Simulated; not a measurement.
# Geometry relaxation, with input and output: CmCoSi (part 1 of 3)

The run: geometry relaxation of CmCoSi (P-6m2, 3 atoms in the cell). Method and program: DFT PBEsol, scalar-relativistic, plane waves, PAW, spin-polarised.

The structure was built on a prototype by a generator; it need not be a known phase. It belongs to a series of runs on one base structure; here: volume 18.731 Å³/atom. Figures and captions count atoms from 1; the log counts them from 0 in places.

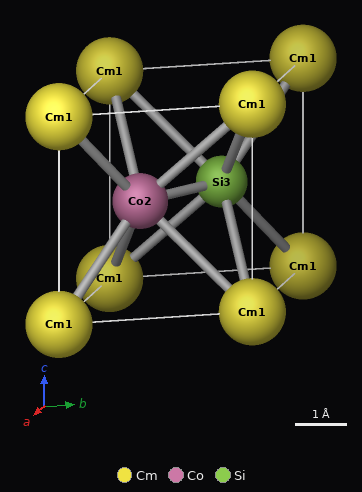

Fig. 1: The structure as given in the input (ball-and-stick view of the cell of the calculation, seen slightly off an axis; atoms are numbered from 1 in the order of the input).

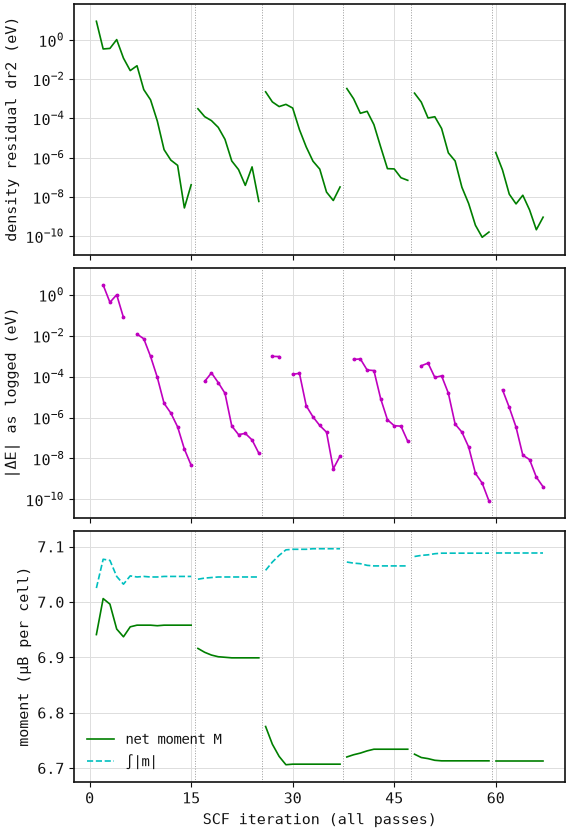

Fig. 2: Convergence of the self-consistent field: density residual dr2, size of the energy change and magnetic moment against the SCF iteration. The dotted lines part the SCF passes of the relaxation: geometry steps, rejected trials and re-solves on a re-selected basis. The 6 passes take 8 to 15 iterations each, 67 in all. The net moment goes from 6.9 to 6.7 μB per cell.

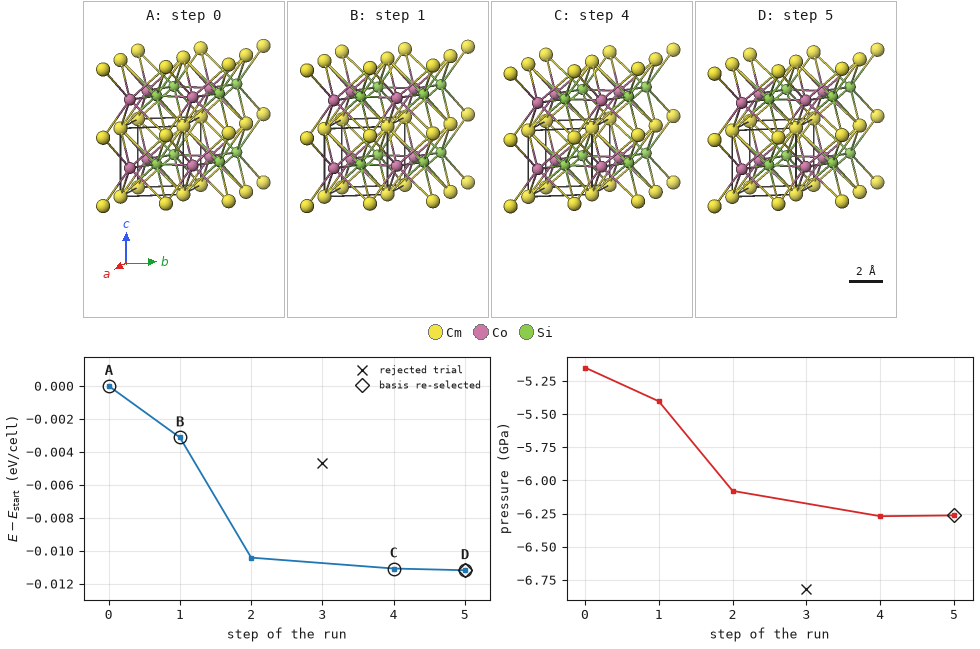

Fig. 3: Frames of the relaxation (ball-and-stick view of the cell of the calculation, repeated 2 × 2 × 2, seen slightly off an axis) above the curves, on which the letters mark them (the first geometry is step 0 here and step 1 in the log).

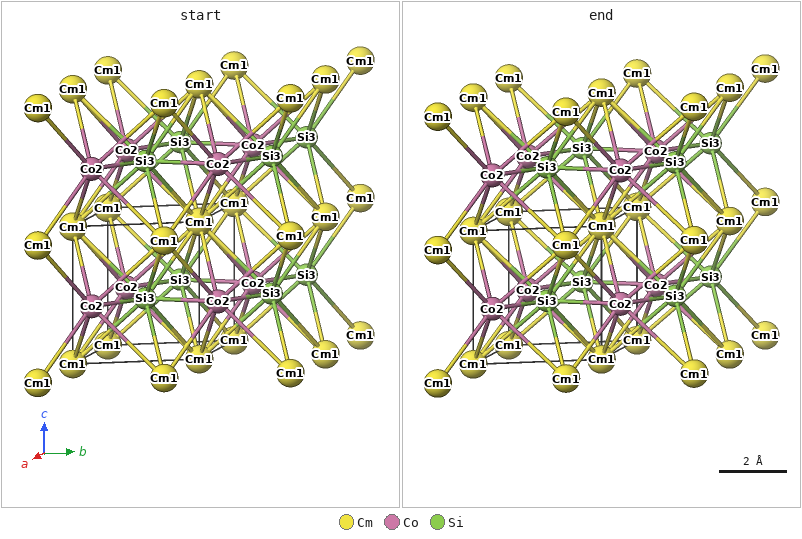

Fig. 4: Before (left) and after (right) the relaxation, at one scale (ball-and-stick view of the cell of the calculation, repeated 2 × 2 × 2, seen slightly off an axis). The energy falls by 11.1 meV per cell of the calculation in 4 geometry steps. All forces vanish by symmetry, so only the cell relaxes. The pressure goes from −5.15 to −6.26 GPa. The line search rejected the trial step at point 3 (counted from 0) and went back. The atoms keep their places relative to the cell (all moves are under 0.005 Å). The drawn cell changes at constant volume: a = b 3.934 → 3.993 Å (+1.5 %), c 4.192 → 4.069 Å (−2.9 %). Among the contacts that change: Co2–Si3 2.271 → 2.305 Å, Cm1–Co2 3.091 → 3.075 Å, Cm1–Si3 3.091 → 3.075 Å. The space group stays P-6m2 (No. 187). A last SCF at the same geometry on a re-selected plane-wave basis shifts the energy by −0.1 meV per cell of the calculation. (Atoms are counted from 1 in the order of the input.)

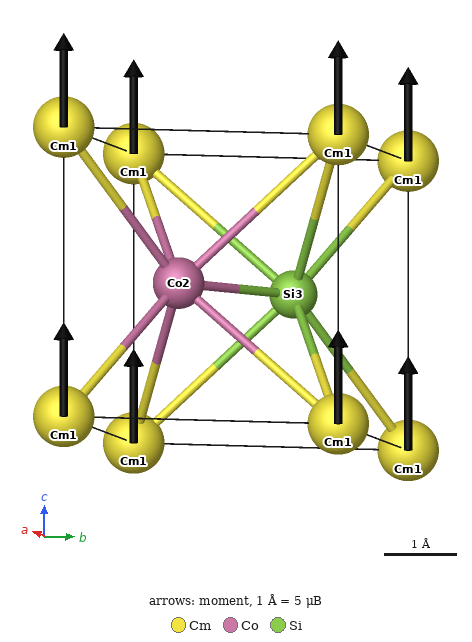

Fig. 5: Magnetic moments of the sites as black arrows (ball-and-stick view of the cell of the calculation, seen at an oblique angle; atoms are numbered from 1 in the order of the input); small moments hardly show. The run is collinear, so the axis drawn is arbitrary. Site moments: Cm1 (6.63 μB); Co2 (−0.10 μB). They are counted near the atoms and needn't add up to the moment of the cell.

The input and output of the run follow.

**Input file**
```yaml
crystal:
  lattice:
    - [3.9342127246, -1.0e-10, 0.0]
    - [-1.9671063622, 3.4071281635, 0.0]
    - [0.0, 0.0, 4.1922468481]
  atoms:
    - { symbol: Cm, position: [0.0, 0.0, 0.0], spin: 7.4 }
    - { symbol: Co, position: [0.6666666667, 0.3333333333, 0.5], spin: 0.05 }
    - { symbol: Si, position: [0.3333333333, 0.6666666667, 0.5] }
basis:
  ecutwfc: 420
  ecutrho_ratio: 4
kpoints:
  mp_grid: { grid: [6, 6, 4] }
hamiltonian:
  xc: pbesol
scf:
  occupations: { method: gaussian, width: 0.05 }
output:
  forces: true
  stress: true
  eigenvalues: true
  populations: true
magnetization:
  spin_polarized: true
relax:
  f_tol: 0.04
  max_steps: 40
  cell: { stress_tol: 0.4, fix: [volume] }
```

Command:
```bash
dft run input.yaml --threads 4 --pin off --max-ram 4096MiB --backend cpu --events-out ev --progress --plain --runs-dir out
```

**Log**
```
Cm: projections on atomic orbitals take those of the free atom [Xe 4f14 5d10] 5f7 6s2 6p6 6d1 7s2, of charge +0.00 (hamiltonian.pseudopotentials.projection_atoms); the dataset's partial waves leave at most 1.5e-4 of an orbital's norm unspanned inside its sphere
Engine: dft, aarch64-unknown-linux-gnu
Pseudopotentials: kind: paw
Pseudopotential: Cm, paw, valence charge 18, recommended cutoff 420 eV (normal), Cm.paw
Pseudopotential: Co, paw, valence charge 17, recommended cutoff 420 eV (normal), Co.paw
Pseudopotential: Si, paw, valence charge 4, recommended cutoff 420 eV (normal), Si.paw
Functional definition: PBEsol
  exchange = pbesol_x
  correlation = pbesol_c
Crystal: 3 atoms, lattice volume = 56.194 Å³
Basis set: ecut = 420 eV, 1107 PW (Γ), exchange–correlation on 54×54×60 points (8 copies of the dense FFT grid, shifted against one another)
Bands: 28, of which v1, the nominal top of the filled ones, is band 20 counted from 1 (19 counted from 0)
Symmetry: 12 space group operations
Space group: P-6m2 (ITA 187), of the structure as read, at distance tolerance 3.8e-5 Å
Magnetic group: BNS 187.209 (UNI 1439), of the structure as read, at distance tolerance 3.8e-5 Å
k-points: 21 of 144 (time reversal used)
Non-local potential: Cm, projectors of the file, l = 0: 3, l = 1: 2, l = 2: 2, l = 3: 3
Non-local potential: Co, projectors of the file, l = 0: 3, l = 1: 2, l = 2: 3, l = 3: 1
Non-local potential: Si, projectors of the file, l = 0: 2, l = 1: 2, l = 2: 2
PAW form: soft (Blöchl's): semilocal exchange-correlation on the pseudo side does not see the compensation charge
PAW frozen core: Cm, regenerated for the run's functional, and the local potential with it (the file was generated under x = pbe(κ = 0.804, μ = 0.2195149727645171), c = pbe(β = 0.06672455060314922))
PAW frozen core: Co, regenerated for the run's functional, and the local potential with it (the file was generated under x = pbe(κ = 0.804, μ = 0.2195149727645171), c = pbe(β = 0.06672455060314922))
PAW frozen core: Si, regenerated for the run's functional, and the local potential with it (the file was generated under x = pbe(κ = 0.804, μ = 0.2195149727645171), c = pbe(β = 0.06672455060314922))
PAW one-centre angular grid: Cm, 590 points (default); XC on 64 Gauss nodes
PAW one-centre angular grid: Co, 590 points (default); XC on 64 Gauss nodes
PAW one-centre angular grid: Si, 110 points (default); XC on 64 Gauss nodes
Initial density: superposition of atomic densities (chi_scale 0.1, normalization cell, long waves kept (reshape's long-wave potential 0.00 eV rms))
Starting moments: Σ|m| = 7.45 μB on 2 of 3 sites
Initial wavefunctions: pseudopotential atomic-orbital guess
Functional: x = pbesol(κ = 0.804, μ = 0.12345679012345678), c = pbesol(β = 0.046)
SCF iter   1: F=—  HF=-21711.200848 eV  |F-HF|=—  |Δ(HF+E_count)|=         —  Δρ=8.25e-2 (↑8.25e-2 ↓7.80e-2)  dr2=9.04e0  dr2_m=3.14e-2  M=6.941 μB ∫|m|=7.025 μB  β_m=0.30  ethr=3.10e-3  ⟨swp⟩=5.6  Hψ=4657  notcnv=0
Mixer restart at iter 1: flushing history
preconditioner: auto → Kerker (q_TF=auto, 2.567 Å⁻¹)  [metal: Δε(μ)=0.043 eV  Ē_g=8.686 eV  σ=0.050 eV  W_gap=0.45  n_scr=20 (ndim 8)  ℏωp=26.7 eV  f_vac=0.000  D(μ)=5.47/eV (n_scr^D=70)]
spin=Collinear: Kerker preconditioning applied to the charge; magnetization (m = ρ↑ − ρ↓) channel mixes plain (no charge-response kernel on spin).
SCF iter   2: F=—  HF=-21708.200891 eV  |F-HF|=—  |Δ(HF+E_count)|=    3.00e0  Δρ=1.43e-2 (↑1.43e-2 ↓1.28e-2)  dr2=3.50e-1  dr2_m=1.01e-2  M=7.006 μB ∫|m|=7.077 μB  β_m=0.29  ethr=3.10e-3  ⟨swp⟩=2.5  Hψ=2646  notcnv=0  defer=67
SCF iter   3: F=—  HF=-21708.628598 eV  |F-HF|=—  |Δ(HF+E_count)|=   4.28e-1  Δρ=1.22e-2 (↑1.22e-2 ↓1.15e-2)  dr2=3.73e-1  dr2_m=5.02e-3  M=6.996 μB ∫|m|=7.075 μB  β_m=0.64  ethr=8.98e-4  ⟨swp⟩=2.0  Hψ=2170  notcnv=0  defer=68
SCF iter   4: F=—  HF=-21709.625138 eV  |F-HF|=—  |Δ(HF+E_count)|=   9.97e-1  Δρ=2.14e-2 (↑2.04e-2 ↓2.14e-2)  dr2=1.05e0  dr2_m=1.22e-3  M=6.951 μB ∫|m|=7.046 μB  β_m=0.46  ethr=8.98e-4  ⟨swp⟩=2.0  Hψ=1938  notcnv=0  defer=69  recentre
SCF iter   5: F=—  HF=-21709.702756 eV  |F-HF|=—  |Δ(HF+E_count)|=   7.76e-2  Δρ=9.18e-3 (↑9.18e-3 ↓8.14e-3)  dr2=1.19e-1  dr2_m=1.23e-3  M=6.937 μB ∫|m|=7.032 μB  β_m=0.91  ethr=8.98e-4  ⟨swp⟩=2.0  Hψ=2083  notcnv=0  defer=70
SCF iter   6: F=—  HF=-21709.787512 eV  |F-HF|=—  |Δ(HF+E_count)|=         —  Δρ=4.46e-3 (↑3.37e-3 ↓4.46e-3)  dr2=2.76e-2  dr2_m=3.95e-4  M=6.955 μB ∫|m|=7.047 μB  β_m=0.91  ethr=3.06e-4  ⟨swp⟩=2.6  Hψ=2023  notcnv=0  defer=70
Mixer restart at iter 6: flushing history
SCF iter   7: F=—  HF=-21709.799500 eV  |F-HF|=—  |Δ(HF+E_count)|=   1.20e-2  Δρ=6.96e-3 (↑6.96e-3 ↓6.21e-3)  dr2=4.87e-2  dr2_m=1.73e-4  M=6.958 μB ∫|m|=7.045 μB  β_m=0.41  ethr=7.07e-5  ⟨swp⟩=2.0  Hψ=2592  notcnv=0  defer=71
SCF iter   8: F=—  HF=-21709.792416 eV  |F-HF|=—  |Δ(HF+E_count)|=   7.08e-3  Δρ=2.08e-3 (↑2.08e-3 ↓1.64e-3)  dr2=2.95e-3  dr2_m=1.06e-4  M=6.958 μB ∫|m|=7.046 μB  β_m=0.82  ethr=7.07e-5  ⟨swp⟩=2.0  Hψ=1796  notcnv=0  defer=71
SCF iter   9: F=—  HF=-21709.791441 eV  |F-HF|=—  |Δ(HF+E_count)|=   9.75e-4  Δρ=8.34e-4 (↑8.34e-4 ↓7.98e-4)  dr2=8.92e-4  dr2_m=8.92e-7  M=6.958 μB ∫|m|=7.045 μB  β_m=0.91  ethr=7.55e-6  ⟨swp⟩=2.0  Hψ=2214  notcnv=0  defer=71
SCF iter  10: F=—  HF=-21709.791534 eV  |F-HF|=—  |Δ(HF+E_count)|=   9.23e-5  Δρ=2.50e-4 (↑2.50e-4 ↓1.98e-4)  dr2=7.39e-5  dr2_m=2.53e-6  M=6.957 μB ∫|m|=7.045 μB  β_m=0.83  ethr=2.29e-6  ⟨swp⟩=2.0  Hψ=1478  notcnv=0  defer=71
SCF iter  11: F=—  HF=-21709.791529 eV  |F-HF|=—  |Δ(HF+E_count)|=   4.94e-6  Δρ=5.11e-5 (↑5.11e-5 ↓4.28e-5)  dr2=2.55e-6  dr2_m=6.63e-8  M=6.958 μB ∫|m|=7.046 μB  β_m=0.88  ethr=1.89e-7  ⟨swp⟩=2.4  Hψ=1816  notcnv=0  defer=71
SCF iter  12: F=—  HF=-21709.791530 eV  |F-HF|=—  |Δ(HF+E_count)|=   1.66e-6  Δρ=3.40e-5 (↑3.40e-5 ↓1.76e-5)  dr2=7.48e-7  dr2_m=7.98e-8  M=6.958 μB ∫|m|=7.046 μB  β_m=0.94  ethr=6.53e-9  ⟨swp⟩=2.0  Hψ=1672  notcnv=0  defer=71
SCF iter  13: F=—  HF=-21709.791531 eV  |F-HF|=—  |Δ(HF+E_count)|=   3.51e-7  Δρ=2.25e-5 (↑1.23e-5 ↓2.25e-5)  dr2=4.04e-7  dr2_m=2.02e-8  M=6.958 μB ∫|m|=7.046 μB  β_m=0.97  ethr=1.92e-9  ⟨swp⟩=2.0  Hψ=1880  notcnv=0  defer=71
SCF iter  14: F=—  HF=-21709.791531 eV  |F-HF|=—  |Δ(HF+E_count)|=   2.88e-8  Δρ=3.79e-6 (↑3.79e-6 ↓3.38e-6)  dr2=2.72e-9  dr2_m=6.23e-9  M=6.958 μB ∫|m|=7.046 μB  β_m=0.99  ethr=1.03e-9  ⟨swp⟩=2.0  Hψ=1468  notcnv=0  defer=71
SCF iter  15: F=-21709.791531 eV  HF=-21709.791531 eV  |F-HF|=3.74e-8  |Δ(HF+E_count)|=   4.67e-9  Δρ=5.39e-6 (↑5.39e-6 ↓3.74e-6)  dr2=4.12e-8  dr2_m=3.85e-10  M=6.958 μB ∫|m|=7.046 μB  ethr=6.99e-12  ⟨swp⟩=5.0  Hψ=4265  notcnv=0
SCF 1 converged in 15 iterations: F = -21709.791531 eV  dr2 = 4.12e-8
  greatest PAW one-centre occupation: 1.000 electrons in one spin orbital (limit 2), on the Co atom at site 1 (counted from 0), in its partial waves of l = 1
relax step   1: F+E_penalty+E_count = -21709.79153073 eV  Δ(F+E_penalty+E_count) = +0.000e0 eV  max|allowed force component| = 8.789e-17 eV/Å  Δτ_max = 0.0000 Å  P = -5.149 GPa  Ω = 56.194 Å³  fix = [volume]  reactions: volume -5.149 GPa  (15 SCF iters, dr2 threshold 1.00e-7 eV, accepted)
Basis set: ecut = 420 eV, 1105 PW (Γ), exchange–correlation on 54×54×60 points (8 copies of the dense FFT grid, shifted against one another)
Initial density: handed on by an earlier stage of this run
Starting moments: Σ|m| = 7.45 μB on 2 of 3 sites; this step starts from the density that it was given
Initial wavefunctions: those handed on with the density
iter 1 solved again at ethr=7.83e-7 eV; its pass at ethr=3.10e-3 eV (dr2=3.05e-4 eV) is discarded
```

Run time: a run of the PBEsol fixed-volume relaxation behind this (3 atoms in its input) took 31 s of wall time on 4 threads (processor not recorded). The program was a development build.
